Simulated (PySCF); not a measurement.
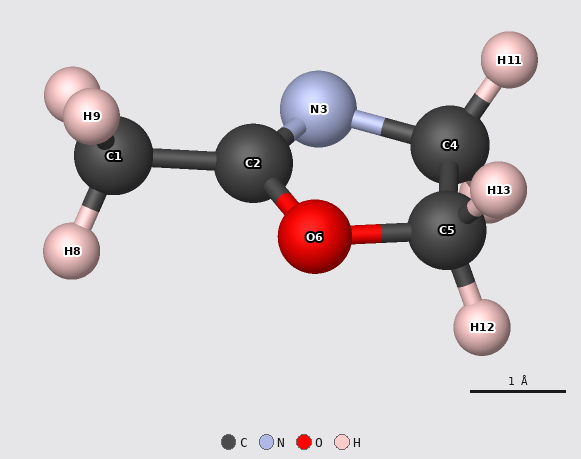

Fig. 1: The structure as given in the input (ball-and-stick view, seen at a tilt; atoms are numbered from 1 in the order of the input).

**C₄H₇NO: one change and its effect**

System: C₄H₇NO (2-methyl-2-oxazoline).
Method of run A: GIAO PBE0/6-31G NMR shielding, non-relativistic, gas phase (PySCF 2.14.0).

The geometry comes from this level: PBE0-D3(BJ)/def2-SVP. Text and figures count atoms from 1; the logs count them from 0 in places.

Input, run A:
```
{"job": {"kind": "nmr", "xc": "PBE0", "basis": "6-31G", "pop": true}, "charge": 0, "multiplicity": 1}
C      2.116772    -0.025306    -0.364147
C      0.661798    -0.111281    -0.088624
N      0.021385    -1.138146     0.293842
C     -1.370145    -0.739155     0.422999
C     -1.386637     0.761466     0.058443
O     -0.026558     1.040909    -0.274858
H      2.581733    -1.002366    -0.194624
H      2.285444     0.294278    -1.403457
H      2.580969     0.728803     0.289018
H     -2.001344    -1.344926    -0.248564
H     -1.728747    -0.929672     1.448049
H     -2.018931     1.000007    -0.810388
H     -1.685130     1.413268     0.894513
```

The first line tells a small driver script what to run in PySCF; the rest is the geometry in Å.

Command:
```bash
OMP_NUM_THREADS=1 python <driver script> task.json out
```

Hardware: 1 CPU thread, shared host.

Output (run A):
```
coarse grid: 10832 points
cycle   1  E = -286.1532825115  dE =  9.894e-01  |g| = 5.571e-01  |ddm| = 3.464e+00
cycle   2  E = -286.0945941369  dE =  5.869e-02  |g| = 7.938e-01  |ddm| = 1.294e+00
cycle   3  E = -286.2226250885  dE = -1.280e-01  |g| = 7.602e-02  |ddm| = 6.795e-01
cycle   4  E = -286.2235192382  dE = -8.941e-04  |g| = 4.885e-02  |ddm| = 1.098e-01
cycle   5  E = -286.2240003799  dE = -4.811e-04  |g| = 1.511e-02  |ddm| = 5.796e-02
cycle   6  E = -286.2240515852  dE = -5.121e-05  |g| = 1.343e-03  |ddm| = 1.476e-02
cycle   7  E = -286.2240519482  dE = -3.630e-07  |g| = 5.702e-04  |ddm| = 1.904e-03
final grid: 104640 points
cycle   8  E = -286.1723021041  dE = -4.881e-06  |g| = 1.014e-02  |ddm| = 1.855e-02
cycle   9  E = -286.1722655828  dE =  3.652e-05  |g| = 1.698e-02  |ddm| = 2.210e-02
cycle  10  E = -286.1723227777  dE = -5.719e-05  |g| = 2.474e-03  |ddm| = 1.556e-02
cycle  11  E = -286.1723242336  dE = -1.456e-06  |g| = 3.843e-04  |ddm| = 2.625e-03
cycle  12  E = -286.1723242647  dE = -3.107e-08  |g| = 4.681e-05  |ddm| = 3.673e-04
cycle  13  E = -286.1723242652  dE = -4.916e-10  |g| = 1.914e-05  |ddm| = 7.421e-05
converged SCF energy = -286.1723242652

GIAO shielding tensors (ppm)
atom      isotropic    diamagn.    paramagn.     s11        s22        s33       span
  0 C      183.632     247.510     -63.878    172.622    174.327    203.948     31.326
  1 C       41.867     253.050    -211.183    -45.904     85.198     86.306    132.210
  2 N       34.376     323.421    -289.045   -142.683     34.955    210.856    353.539
  3 C      145.167     246.580    -101.413    106.570    145.355    183.577     77.006
  4 C      135.510     243.632    -108.122    100.679    122.284    183.567     82.888
  5 O      161.634     401.733    -240.099     38.942    153.353    292.608    253.667
  6 H       30.621      28.357       2.263     26.158     29.412     36.292     10.134
  7 H       30.624      28.510       2.113     26.535     28.900     36.435      9.901
  8 H       30.619      28.505       2.115     26.538     28.880     36.441      9.903
  9 H       28.611      29.440      -0.828     24.569     26.941     34.324      9.755
 10 H       28.614      29.450      -0.836     24.663     26.969     34.211      9.548
 11 H       28.459      29.236      -0.777     24.305     26.861     34.211      9.905
 12 H       28.489      29.233      -0.744     24.157     26.894     34.415     10.258
```

The input of run B differs as follows (lines with − go, lines with + come):
```diff
-"basis": "6-31G"
+"basis": "STO-3G"
```

Predict how the results change.

The total energy of run B is 2194.8 kcal/mol higher, which measures the change of settings and not a stability. The HOMO goes from −6.88 to −4.30 eV. The LUMO goes from 0.92 to 3.81 eV. The dipole moment goes from 1.46 to 1.39 D. Of all shieldings, the largest change is that of O6, by +69.9 ppm. The number of SCF iterations is the same. The basis functions go from 68 to 37.

Output (run B):
```
coarse grid: 10832 points
cycle   1  E = -282.6022420614  dE =  1.090e+00  |g| = 5.579e-01  |ddm| = 4.718e+00
cycle   2  E = -282.5466772370  dE =  5.556e-02  |g| = 7.404e-01  |ddm| = 1.531e+00
cycle   3  E = -282.6938297927  dE = -1.472e-01  |g| = 1.568e-01  |ddm| = 9.485e-01
cycle   4  E = -282.7009881990  dE = -7.158e-03  |g| = 3.293e-02  |ddm| = 2.421e-01
cycle   5  E = -282.7013075255  dE = -3.193e-04  |g| = 5.728e-03  |ddm| = 4.640e-02
cycle   6  E = -282.7013179774  dE = -1.045e-05  |g| = 1.240e-03  |ddm| = 8.806e-03
cycle   7  E = -282.7013184158  dE = -4.385e-07  |g| = 2.848e-04  |ddm| = 1.807e-03
final grid: 104640 points
cycle   8  E = -282.6746068175  dE =  6.068e-07  |g| = 7.318e-03  |ddm| = 1.815e-02
cycle   9  E = -282.6745827880  dE =  2.403e-05  |g| = 1.156e-02  |ddm| = 2.406e-02
cycle  10  E = -282.6746220217  dE = -3.923e-05  |g| = 1.838e-03  |ddm| = 1.603e-02
cycle  11  E = -282.6746229938  dE = -9.721e-07  |g| = 1.705e-04  |ddm| = 2.298e-03
cycle  12  E = -282.6746230020  dE = -8.176e-09  |g| = 2.538e-05  |ddm| = 2.080e-04
cycle  13  E = -282.6746230021  dE = -1.863e-10  |g| = 8.042e-06  |ddm| = 4.248e-05
converged SCF energy = -282.6746230021

GIAO shielding tensors (ppm)
atom      isotropic    diamagn.    paramagn.     s11        s22        s33       span
  0 C      216.301     244.544     -28.243    206.903    213.570    228.431     21.528
  1 C      110.572     258.048    -147.476     47.828    138.707    145.182     97.354
  2 N      100.272     315.565    -215.293   -106.006    134.848    271.974    377.979
  3 C      180.375     246.695     -66.320    143.027    184.070    214.028     71.002
  4 C      173.586     248.008     -74.422    140.701    165.990    214.069     73.368
  5 O      231.495     378.182    -146.687    112.313    239.306    342.866    230.553
  6 H       30.540      29.009       1.530     25.136     28.802     37.681     12.545
  7 H       30.961      29.279       1.682     26.171     28.185     38.529     12.358
  8 H       30.965      29.281       1.684     26.193     28.174     38.529     12.336
  9 H       29.560      30.117      -0.557     25.125     27.138     36.417     11.293
 10 H       29.546      30.075      -0.530     25.154     27.143     36.340     11.185
 11 H       29.735      30.279      -0.544     25.753     26.777     36.676     10.923
 12 H       29.757      30.354      -0.597     25.702     26.798     36.771     11.069
```

The two runs side by side:

```tsv
quantity	run A	run B
outcome	converged	converged
total energy (hartree)	−286.172324	−282.674623
HOMO (eV)	−6.88	−4.30
LUMO (eV)	0.92	3.81
dipole moment (D)	1.46	1.39
shielding of C1 (ppm)	183.6	216.3
shielding of C2 (ppm)	41.9	110.6
shielding of N3 (ppm)	34.4	100.3
shielding of C4 (ppm)	145.2	180.4
shielding of C5 (ppm)	135.5	173.6
shielding of O6 (ppm)	161.6	231.5
shielding of H12 (ppm)	28.5	29.7
SCF iterations	13	13
basis functions	68	37
wall time (shared host)	5.7 s	3 s
```

Hardware for the timed runs behind this: one thread of Arm Neoverse V1. The machines were shared with other jobs.
